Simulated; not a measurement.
## Molecular dynamics of SiNH6F (part 1 of 4)

- system: SiNH6F
- method: RKS PBE/def2-SVP

It belongs to a series of runs on one base structure; here: dynamics from the highest image of the converged band.

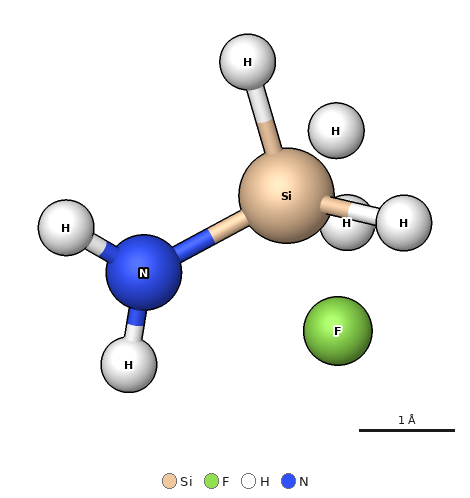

Figure 1. The starting structure (ball-and-stick view, seen at a tilt). Bond lengths as drawn: H–N 1.02 Å, H–Si 1.50 to 1.52 Å and N–Si 1.72 Å.

The input:
```yaml
crystal:
  periodic: [false, false, false]
  atoms:
    - { symbol: Si, position_ang: [0.385061, 0.040235, 0.373765] }
    - { symbol: F, position_ang: [0.422077, -1.105243, -1.238844] }
    - { symbol: H, position_ang: [1.222112, -0.984041, 1.077127] }
    - { symbol: H, position_ang: [0.59018, 1.32581, 1.151567] }
    - { symbol: "N", position_ang: [-1.329028, 0.015967, 0.286672] }
    - { symbol: H, position_ang: [1.08279, -0.081158, -1.307865] }
    - { symbol: H, position_ang: [1.384361, 0.748309, -0.859115] }
    - { symbol: H, position_ang: [-1.85755, -0.663204, -0.260387] }
    - { symbol: H, position_ang: [-1.900004, 0.703323, 0.777082] }
basis:
  gaussian: { orbitals: def2-SVP }
hamiltonian:
  xc: pbe
md:
  timestep: 0.5
  n_steps: 200
  ensemble: nve
  temperature: 300.0
  initial_velocities: maxwell_boltzmann
  seed: 11861
```

Run on 2 threads of Arm Neoverse V1, 24 GiB of memory available, shared host.

Launch command:
```bash
dft run input.yaml --threads 2 --pin off --max-ram 3072MiB --backend cpu --events-out ev --progress --plain --runs-dir out
```

What the program printed:
```
Engine: dft, aarch64-unknown-linux-gnu
Functional definition: PBE
  parameter kappa = 0.804
  parameter beta = 0.06672455060314922
  exchange = pbe_x(kappa = kappa, mu = beta*pi^2/3)
  correlation = pbe_c(beta = beta)
864 factors; their error is unknown
mean field evaluation 1: about -12159.2479 eV, gradient 6.3e1 eV
mean field evaluation 2: about -12124.8080 eV, gradient 1.3e2 eV
mean field evaluation 4: about -12167.0356 eV, gradient 3.6e0 eV
mean field evaluation 8: about -12167.0699 eV, gradient 1.1e-1 eV
mean field evaluation 16: about -12167.0141 eV, gradient 7.7e-5 eV
mean field -12167.01409662 eV, -447.1295209522 hartree, gradient 1.5e-5 eV, S^2 0.000000; 0 other end points of the search recorded, 0 dependent functions left out
the calculation of the forces begins
reference -12167.01412890 eV, -447.1295221385 hartree; 18, 18 occupied and 58, 58 virtual orbitals, 864 factors
md step     0: t =     0.00 fs  T =   300.0 K  F+E_penalty+E_count = -12167.01409662 eV  E_kin = 0.271446 eV  conserved = -12166.74265062 eV  (26 SCF iters)
these checks for a lower state are left out or cut short: starts, cluster_reference, orbital_swaps, neighbouring_geometries, increment
864 factors; their error is unknown
mean field -12167.00780098 eV, -447.1292895920 hartree, gradient 9.0e-6 eV, S^2 0.000000; 0 other end points of the search recorded, 0 dependent functions left out
the calculation of the forces begins
reference -12167.00783334 eV, -447.1292907811 hartree; 18, 18 occupied and 58, 58 virtual orbitals, 864 factors
md step     1: t =     0.50 fs  T =   293.2 K  F+E_penalty+E_count = -12167.00780098 eV  E_kin = 0.265304 eV  conserved = -12166.74249686 eV  (30 SCF iters)
[... from here on the SCF iterations and repeated set-up lines of each step are left out, up to the last step ...]
md step     2: t =     1.00 fs  T =   275.0 K  F+E_penalty+E_count = -12166.99102297 eV  E_kin = 0.248845 eV  conserved = -12166.74217834 eV  (30 SCF iters)
md step     3: t =     1.50 fs  T =   250.7 K  F+E_penalty+E_count = -12166.96863834 eV  E_kin = 0.226808 eV  conserved = -12166.74182997 eV  (30 SCF iters)
md step     4: t =     2.00 fs  T =   226.0 K  F+E_penalty+E_count = -12166.94606978 eV  E_kin = 0.204495 eV  conserved = -12166.74157526 eV  (30 SCF iters)
md step     5: t =     2.50 fs  T =   205.4 K  F+E_penalty+E_count = -12166.92732039 eV  E_kin = 0.185832 eV  conserved = -12166.74148874 eV  (30 SCF iters)
md step     6: t =     3.00 fs  T =   190.3 K  F+E_penalty+E_count = -12166.91378272 eV  E_kin = 0.172207 eV  conserved = -12166.74157545 eV  (30 SCF iters)
md step     7: t =     3.50 fs  T =   179.4 K  F+E_penalty+E_count = -12166.90413890 eV  E_kin = 0.162361 eV  conserved = -12166.74177809 eV  (30 SCF iters)
md step     8: t =     4.00 fs  T =   169.4 K  F+E_penalty+E_count = -12166.89524661 eV  E_kin = 0.153242 eV  conserved = -12166.74200483 eV  (30 SCF iters)
md step     9: t =     4.50 fs  T =   156.3 K  F+E_penalty+E_count = -12166.88360980 eV  E_kin = 0.141455 eV  conserved = -12166.74215498 eV  (30 SCF iters)
md step    10: t =     5.00 fs  T =   138.0 K  F+E_penalty+E_count = -12166.86698431 eV  E_kin = 0.124838 eV  conserved = -12166.74214616 eV  (30 SCF iters)
md step    11: t =     5.50 fs  T =   114.6 K  F+E_penalty+E_count = -12166.84566378 eV  E_kin = 0.103718 eV  conserved = -12166.74194613 eV  (30 SCF iters)
md step    12: t =     6.00 fs  T =    89.9 K  F+E_penalty+E_count = -12166.82291666 eV  E_kin = 0.081306 eV  conserved = -12166.74161054 eV  (30 SCF iters)
md step    13: t =     6.50 fs  T =    69.3 K  F+E_penalty+E_count = -12166.80403358 eV  E_kin = 0.062742 eV  conserved = -12166.74129112 eV  (30 SCF iters)
md step    14: t =     7.00 fs  T =    58.3 K  F+E_penalty+E_count = -12166.79395621 eV  E_kin = 0.052788 eV  conserved = -12166.74116859 eV  (30 SCF iters)
md step    15: t =     7.50 fs  T =    58.8 K  F+E_penalty+E_count = -12166.79454801 eV  E_kin = 0.053217 eV  conserved = -12166.74133107 eV  (30 SCF iters)
md step    16: t =     8.00 fs  T =    68.1 K  F+E_penalty+E_count = -12166.80329616 eV  E_kin = 0.061597 eV  conserved = -12166.74169902 eV  (30 SCF iters)
md step    17: t =     8.50 fs  T =    80.1 K  F+E_penalty+E_count = -12166.81451305 eV  E_kin = 0.072435 eV  conserved = -12166.74207766 eV  (26 SCF iters)
md step    18: t =     9.00 fs  T =    88.4 K  F+E_penalty+E_count = -12166.82229391 eV  E_kin = 0.080012 eV  conserved = -12166.74228186 eV  (30 SCF iters)
md step    19: t =     9.50 fs  T =    89.7 K  F+E_penalty+E_count = -12166.82335872 eV  E_kin = 0.081122 eV  conserved = -12166.74223624 eV  (30 SCF iters)
md step    20: t =    10.00 fs  T =    84.3 K  F+E_penalty+E_count = -12166.81828857 eV  E_kin = 0.076304 eV  conserved = -12166.74198484 eV  (30 SCF iters)
md step    21: t =    10.50 fs  T =    76.5 K  F+E_penalty+E_count = -12166.81089471 eV  E_kin = 0.069244 eV  conserved = -12166.74165032 eV  (30 SCF iters)
md step    22: t =    11.00 fs  T =    71.8 K  F+E_penalty+E_count = -12166.80633457 eV  E_kin = 0.064961 eV  conserved = -12166.74137328 eV  (30 SCF iters)
md step    23: t =    11.50 fs  T =    74.8 K  F+E_penalty+E_count = -12166.80891590 eV  E_kin = 0.067658 eV  conserved = -12166.74125772 eV  (29 SCF iters)
md step    24: t =    12.00 fs  T =    87.4 K  F+E_penalty+E_count = -12166.82045143 eV  E_kin = 0.079114 eV  conserved = -12166.74133769 eV  (29 SCF iters)
md step    25: t =    12.50 fs  T =   108.4 K  F+E_penalty+E_count = -12166.83969878 eV  E_kin = 0.098122 eV  conserved = -12166.74157632 eV  (29 SCF iters)
md step    26: t =    13.00 fs  T =   133.8 K  F+E_penalty+E_count = -12166.86293473 eV  E_kin = 0.121048 eV  conserved = -12166.74188690 eV  (30 SCF iters)
md step    27: t =    13.50 fs  T =   158.2 K  F+E_penalty+E_count = -12166.88532756 eV  E_kin = 0.143164 eV  conserved = -12166.74216349 eV  (29 SCF iters)
md step    28: t =    14.00 fs  T =   177.2 K  F+E_penalty+E_count = -12166.90263173 eV  E_kin = 0.160325 eV  conserved = -12166.74230648 eV  (30 SCF iters)
md step    29: t =    14.50 fs  T =   188.5 K  F+E_penalty+E_count = -12166.91276711 eV  E_kin = 0.170517 eV  conserved = -12166.74225018 eV  (30 SCF iters)
md step    30: t =    15.00 fs  T =   193.2 K  F+E_penalty+E_count = -12166.91679537 eV  E_kin = 0.174791 eV  conserved = -12166.74200463 eV  (30 SCF iters)
md step    31: t =    15.50 fs  T =   195.6 K  F+E_penalty+E_count = -12166.91866905 eV  E_kin = 0.176984 eV  conserved = -12166.74168531 eV  (30 SCF iters)
md step    32: t =    16.00 fs  T =   201.0 K  F+E_penalty+E_count = -12166.92337198 eV  E_kin = 0.181890 eV  conserved = -12166.74148199 eV  (30 SCF iters)
md step    33: t =    16.50 fs  T =   212.7 K  F+E_penalty+E_count = -12166.93403147 eV  E_kin = 0.192491 eV  conserved = -12166.74154013 eV  (30 SCF iters)
md step    34: t =    17.00 fs  T =   229.8 K  F+E_penalty+E_count = -12166.94974876 eV  E_kin = 0.207901 eV  conserved = -12166.74184774 eV  (30 SCF iters)
md step    35: t =    17.50 fs  T =   247.1 K  F+E_penalty+E_count = -12166.96581662 eV  E_kin = 0.223587 eV  conserved = -12166.74222953 eV  (26 SCF iters)
md step    36: t =    18.00 fs  T =   258.5 K  F+E_penalty+E_count = -12166.97634969 eV  E_kin = 0.233878 eV  conserved = -12166.74247189 eV  (30 SCF iters)
md step    37: t =    18.50 fs  T =   259.8 K  F+E_penalty+E_count = -12166.97754261 eV  E_kin = 0.235089 eV  conserved = -12166.74245339 eV  (30 SCF iters)
md step    38: t =    19.00 fs  T =   251.3 K  F+E_penalty+E_count = -12166.96957464 eV  E_kin = 0.227378 eV  conserved = -12166.74219635 eV  (30 SCF iters)
md step    39: t =    19.50 fs  T =   237.1 K  F+E_penalty+E_count = -12166.95633845 eV  E_kin = 0.214509 eV  conserved = -12166.74182950 eV  (29 SCF iters)
md step    40: t =    20.00 fs  T =   223.2 K  F+E_penalty+E_count = -12166.94348590 eV  E_kin = 0.201972 eV  conserved = -12166.74151396 eV  (29 SCF iters)
md step    41: t =    20.50 fs  T =   215.0 K  F+E_penalty+E_count = -12166.93593619 eV  E_kin = 0.194569 eV  conserved = -12166.74136728 eV  (30 SCF iters)
md step    42: t =    21.00 fs  T =   215.1 K  F+E_penalty+E_count = -12166.93601562 eV  E_kin = 0.194593 eV  conserved = -12166.74142232 eV  (30 SCF iters)
md step    43: t =    21.50 fs  T =   222.4 K  F+E_penalty+E_count = -12166.94290572 eV  E_kin = 0.201276 eV  conserved = -12166.74162951 eV  (29 SCF iters)
md step    44: t =    22.00 fs  T =   233.7 K  F+E_penalty+E_count = -12166.95337773 eV  E_kin = 0.211483 eV  conserved = -12166.74189497 eV  (29 SCF iters)
md step    45: t =    22.50 fs  T =   244.4 K  F+E_penalty+E_count = -12166.96326114 eV  E_kin = 0.221140 eV  conserved = -12166.74212133 eV  (29 SCF iters)
md step    46: t =    23.00 fs  T =   250.7 K  F+E_penalty+E_count = -12166.96902571 eV  E_kin = 0.226798 eV  conserved = -12166.74222789 eV  (29 SCF iters)
md step    47: t =    23.50 fs  T =   250.8 K  F+E_penalty+E_count = -12166.96909230 eV  E_kin = 0.226927 eV  conserved = -12166.74216549 eV  (29 SCF iters)
md step    48: t =    24.00 fs  T =   246.1 K  F+E_penalty+E_count = -12166.96459763 eV  E_kin = 0.222657 eV  conserved = -12166.74194041 eV  (29 SCF iters)
md step    49: t =    24.50 fs  T =   240.5 K  F+E_penalty+E_count = -12166.95923282 eV  E_kin = 0.217589 eV  conserved = -12166.74164384 eV  (29 SCF iters)
md step    50: t =    25.00 fs  T =   239.1 K  F+E_penalty+E_count = -12166.95777622 eV  E_kin = 0.216334 eV  conserved = -12166.74144195 eV  (29 SCF iters)
md step    51: t =    25.50 fs  T =   245.4 K  F+E_penalty+E_count = -12166.96354565 eV  E_kin = 0.222050 eV  conserved = -12166.74149551 eV  (29 SCF iters)
md step    52: t =    26.00 fs  T =   258.8 K  F+E_penalty+E_count = -12166.97602086 eV  E_kin = 0.234178 eV  conserved = -12166.74184320 eV  (29 SCF iters)
md step    53: t =    26.50 fs  T =   274.1 K  F+E_penalty+E_count = -12166.99033782 eV  E_kin = 0.247989 eV  conserved = -12166.74234898 eV  (26 SCF iters)
md step    54: t =    27.00 fs  T =   283.6 K  F+E_penalty+E_count = -12166.99940880 eV  E_kin = 0.256650 eV  conserved = -12166.74275904 eV  (29 SCF iters)
md step    55: t =    27.50 fs  T =   281.8 K  F+E_penalty+E_count = -12166.99778153 eV  E_kin = 0.254954 eV  conserved = -12166.74282715 eV  (29 SCF iters)
md step    56: t =    28.00 fs  T =   268.5 K  F+E_penalty+E_count = -12166.98533993 eV  E_kin = 0.242906 eV  conserved = -12166.74243396 eV  (29 SCF iters)
md step    57: t =    28.50 fs  T =   251.2 K  F+E_penalty+E_count = -12166.96894617 eV  E_kin = 0.227261 eV  conserved = -12166.74168507 eV  (29 SCF iters)
md step    58: t =    29.00 fs  T =   242.8 K  F+E_penalty+E_count = -12166.96058210 eV  E_kin = 0.219647 eV  conserved = -12166.74093519 eV  (29 SCF iters)
md step    59: t =    29.50 fs  T =   255.5 K  F+E_penalty+E_count = -12166.97184716 eV  E_kin = 0.231215 eV  conserved = -12166.74063191 eV  (29 SCF iters)
md step    60: t =    30.00 fs  T =   294.4 K  F+E_penalty+E_count = -12167.00733017 eV  E_kin = 0.266334 eV  conserved = -12166.74099579 eV  (29 SCF iters)
md step    61: t =    30.50 fs  T =   353.2 K  F+E_penalty+E_count = -12167.06142798 eV  E_kin = 0.319592 eV  conserved = -12166.74183586 eV  (29 SCF iters)
md step    62: t =    31.00 fs  T =   418.3 K  F+E_penalty+E_count = -12167.12116590 eV  E_kin = 0.378450 eV  conserved = -12166.74271634 eV  (29 SCF iters)
md step    63: t =    31.50 fs  T =   474.6 K  F+E_penalty+E_count = -12167.17268445 eV  E_kin = 0.429405 eV  conserved = -12166.74327959 eV  (29 SCF iters)
md step    64: t =    32.00 fs  T =   512.1 K  F+E_penalty+E_count = -12167.20679185 eV  E_kin = 0.463391 eV  conserved = -12166.74340113 eV  (29 SCF iters)
md step    65: t =    32.50 fs  T =   528.3 K  F+E_penalty+E_count = -12167.22116274 eV  E_kin = 0.478031 eV  conserved = -12166.74313174 eV  (29 SCF iters)
md step    66: t =    33.00 fs  T =   527.4 K  F+E_penalty+E_count = -12167.21975618 eV  E_kin = 0.477159 eV  conserved = -12166.74259736 eV  (29 SCF iters)
md step    67: t =    33.50 fs  T =   518.2 K  F+E_penalty+E_count = -12167.21086072 eV  E_kin = 0.468902 eV  conserved = -12166.74195906 eV  (29 SCF iters)
md step    68: t =    34.00 fs  T =   511.8 K  F+E_penalty+E_count = -12167.20446330 eV  E_kin = 0.463053 eV  conserved = -12166.74141003 eV  (29 SCF iters)
md step    69: t =    34.50 fs  T =   517.2 K  F+E_penalty+E_count = -12167.20912637 eV  E_kin = 0.467982 eV  conserved = -12166.74114423 eV  (29 SCF iters)
md step    70: t =    35.00 fs  T =   539.0 K  F+E_penalty+E_count = -12167.22895262 eV  E_kin = 0.487675 eV  conserved = -12166.74127793 eV  (29 SCF iters)
md step    71: t =    35.50 fs  T =   574.8 K  F+E_penalty+E_count = -12167.26183831 eV  E_kin = 0.520056 eV  conserved = -12166.74178206 eV  (27 SCF iters)
md step    72: t =    36.00 fs  T =   616.1 K  F+E_penalty+E_count = -12167.29997523 eV  E_kin = 0.557479 eV  conserved = -12166.74249604 eV  (29 SCF iters)
md step    73: t =    36.50 fs  T =   651.2 K  F+E_penalty+E_count = -12167.33241536 eV  E_kin = 0.589219 eV  conserved = -12166.74319683 eV  (29 SCF iters)
md step    74: t =    37.00 fs  T =   668.7 K  F+E_penalty+E_count = -12167.34870222 eV  E_kin = 0.605061 eV  conserved = -12166.74364167 eV  (28 SCF iters)
md step    75: t =    37.50 fs  T =   662.3 K  F+E_penalty+E_count = -12167.34282954 eV  E_kin = 0.599253 eV  conserved = -12166.74357693 eV  (28 SCF iters)
md step    76: t =    38.00 fs  T =   634.7 K  F+E_penalty+E_count = -12167.31711956 eV  E_kin = 0.574291 eV  conserved = -12166.74282853 eV  (27 SCF iters)
md step    77: t =    38.50 fs  T =   599.9 K  F+E_penalty+E_count = -12167.28437461 eV  E_kin = 0.542801 eV  conserved = -12166.74157328 eV  (26 SCF iters)
md step    78: t =    39.00 fs  T =   579.0 K  F+E_penalty+E_count = -12167.26443005 eV  E_kin = 0.523893 eV  conserved = -12166.74053717 eV  (28 SCF iters)
md step    79: t =    39.50 fs  T =   588.4 K  F+E_penalty+E_count = -12167.27299129 eV  E_kin = 0.532428 eV  conserved = -12166.74056297 eV  (27 SCF iters)
md step    80: t =    40.00 fs  T =   627.5 K  F+E_penalty+E_count = -12167.30951838 eV  E_kin = 0.567800 eV  conserved = -12166.74171858 eV  (28 SCF iters)
md step    81: t =    40.50 fs  T =   677.8 K  F+E_penalty+E_count = -12167.35642179 eV  E_kin = 0.613272 eV  conserved = -12166.74314970 eV  (28 SCF iters)
md step    82: t =    41.00 fs  T =   715.6 K  F+E_penalty+E_count = -12167.39143631 eV  E_kin = 0.647484 eV  conserved = -12166.74395259 eV  (28 SCF iters)
md step    83: t =    41.50 fs  T =   726.5 K  F+E_penalty+E_count = -12167.40123676 eV  E_kin = 0.657385 eV  conserved = -12166.74385133 eV  (27 SCF iters)
md step    84: t =    42.00 fs  T =   710.8 K  F+E_penalty+E_count = -12167.38628823 eV  E_kin = 0.643189 eV  conserved = -12166.74309902 eV  (26 SCF iters)
md step    85: t =    42.50 fs  T =   680.2 K  F+E_penalty+E_count = -12167.35755631 eV  E_kin = 0.615452 eV  conserved = -12166.74210460 eV  (28 SCF iters)
md step    86: t =    43.00 fs  T =   651.0 K  F+E_penalty+E_count = -12167.33025470 eV  E_kin = 0.589021 eV  conserved = -12166.74123380 eV  (28 SCF iters)
md step    87: t =    43.50 fs  T =   637.9 K  F+E_penalty+E_count = -12167.31793210 eV  E_kin = 0.577174 eV  conserved = -12166.74075837 eV  (28 SCF iters)
md step    88: t =    44.00 fs  T =   649.0 K  F+E_penalty+E_count = -12167.32802954 eV  E_kin = 0.587206 eV  conserved = -12166.74082341 eV  (27 SCF iters)
md step    89: t =    44.50 fs  T =   683.2 K  F+E_penalty+E_count = -12167.35954389 eV  E_kin = 0.618133 eV  conserved = -12166.74141122 eV  (27 SCF iters)
md step    90: t =    45.00 fs  T =   730.5 K  F+E_penalty+E_count = -12167.40333218 eV  E_kin = 0.660985 eV  conserved = -12166.74234719 eV  (27 SCF iters)
md step    91: t =    45.50 fs  T =   775.4 K  F+E_penalty+E_count = -12167.44497137 eV  E_kin = 0.701631 eV  conserved = -12166.74333990 eV  (26 SCF iters)
md step    92: t =    46.00 fs  T =   801.9 K  F+E_penalty+E_count = -12167.46955392 eV  E_kin = 0.725546 eV  conserved = -12166.74400818 eV  (27 SCF iters)
md step    93: t =    46.50 fs  T =   800.1 K  F+E_penalty+E_count = -12167.46784342 eV  E_kin = 0.723915 eV  conserved = -12166.74392854 eV  (27 SCF iters)
md step    94: t =    47.00 fs  T =   773.4 K  F+E_penalty+E_count = -12167.44266663 eV  E_kin = 0.699799 eV  conserved = -12166.74286724 eV  (27 SCF iters)
md step    95: t =    47.50 fs  T =   741.0 K  F+E_penalty+E_count = -12167.41166826 eV  E_kin = 0.670428 eV  conserved = -12166.74124061 eV  (26 SCF iters)
md step    96: t =    48.00 fs  T =   729.3 K  F+E_penalty+E_count = -12167.40010139 eV  E_kin = 0.659896 eV  conserved = -12166.74020517 eV  (28 SCF iters)
md step    97: t =    48.50 fs  T =   754.7 K  F+E_penalty+E_count = -12167.42356412 eV  E_kin = 0.682881 eV  conserved = -12166.74068286 eV  (27 SCF iters)
md step    98: t =    49.00 fs  T =   809.7 K  F+E_penalty+E_count = -12167.47490576 eV  E_kin = 0.732639 eV  conserved = -12166.74226655 eV  (27 SCF iters)
md step    99: t =    49.50 fs  T =   869.0 K  F+E_penalty+E_count = -12167.53001920 eV  E_kin = 0.786326 eV  conserved = -12166.74369360 eV  (27 SCF iters)
md step   100: t =    50.00 fs  T =   908.5 K  F+E_penalty+E_count = -12167.56615206 eV  E_kin = 0.821987 eV  conserved = -12166.74416477 eV  (27 SCF iters)
md step   101: t =    50.50 fs  T =   918.1 K  F+E_penalty+E_count = -12167.57446770 eV  E_kin = 0.830728 eV  conserved = -12166.74374006 eV  (27 SCF iters)
md step   102: t =    51.00 fs  T =   903.3 K  F+E_penalty+E_count = -12167.56018892 eV  E_kin = 0.817325 eV  conserved = -12166.74286414 eV  (27 SCF iters)
md step   103: t =    51.50 fs  T =   877.9 K  F+E_penalty+E_count = -12167.53628872 eV  E_kin = 0.794357 eV  conserved = -12166.74193205 eV  (27 SCF iters)
md step   104: t =    52.00 fs  T =   857.6 K  F+E_penalty+E_count = -12167.51720230 eV  E_kin = 0.776005 eV  conserved = -12166.74119757 eV  (27 SCF iters)
md step   105: t =    52.50 fs  T =   855.0 K  F+E_penalty+E_count = -12167.51446105 eV  E_kin = 0.773624 eV  conserved = -12166.74083735 eV  (27 SCF iters)
md step   106: t =    53.00 fs  T =   876.0 K  F+E_penalty+E_count = -12167.53364561 eV  E_kin = 0.792662 eV  conserved = -12166.74098333 eV  (27 SCF iters)
md step   107: t =    53.50 fs  T =   918.0 K  F+E_penalty+E_count = -12167.57228871 eV  E_kin = 0.830616 eV  conserved = -12166.74167301 eV  (27 SCF iters)
md step   108: t =    54.00 fs  T =   969.0 K  F+E_penalty+E_count = -12167.61948758 eV  E_kin = 0.876729 eV  conserved = -12166.74275907 eV  (27 SCF iters)
```

Run time: the PBE/def2-SVP dynamics run behind this (9 atoms in its input) took 3.3 min (wall time) on 2 threads of Arm Neoverse V1. The machine was shared with other jobs. The program was a development build.
